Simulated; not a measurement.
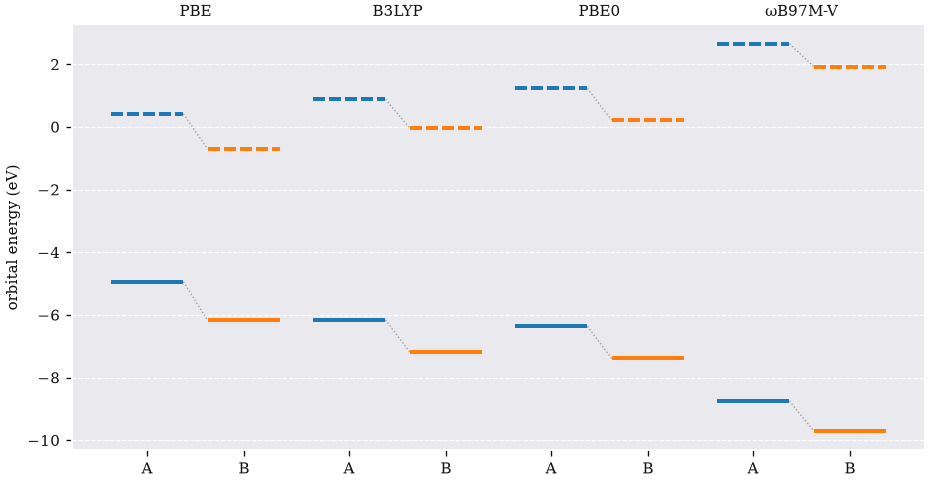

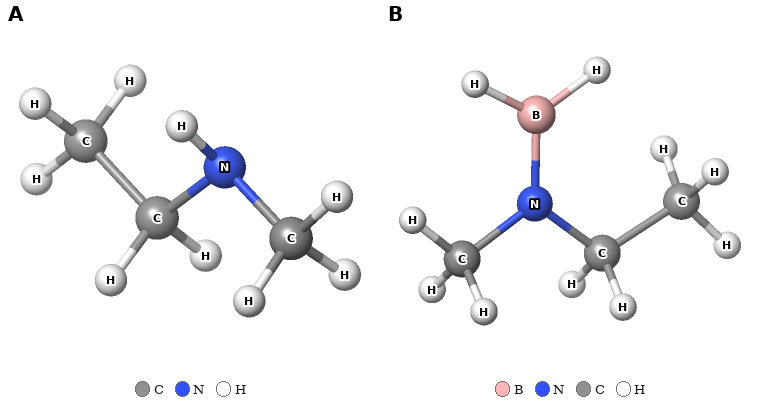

One change: A, C₃H₉N (SMILES CCNC), becomes B, C₃H₁₀BN (SMILES BN(C)CC). H on N is replaced by BH₂. HOMO (solid) and LUMO (dashed) computed in def2-TZVPP at PBE0-D4/def2-TZVP geometries, both minima by their frequencies, gas phase. Empty levels above zero depend strongly on the basis.

What does the change do to HOMO and LUMO?

PBE: the HOMO falls by 1.23 eV, the LUMO falls by 1.12 eV, and the separation goes from 5.36 to 5.47 eV. B3LYP: the HOMO falls by 1.02 eV, the LUMO falls by 0.91 eV, and the separation goes from 7.04 to 7.15 eV. PBE0: the HOMO falls by 1.03 eV, the LUMO falls by 1.02 eV, and the separation goes from 7.59 to 7.60 eV. ωB97M-V: the HOMO falls by 0.96 eV, the LUMO falls by 0.73 eV, and the separation goes from 11.40 to 11.63 eV.

Do the functionals agree on the effect?

They agree on the direction for both levels; the HOMO shift lies between −1.23 and −0.96 eV and the LUMO shift between −1.12 and −0.73 eV, while the separations themselves differ by up to 6.2 eV between functionals.

Note: one conformer of each flexible molecule.
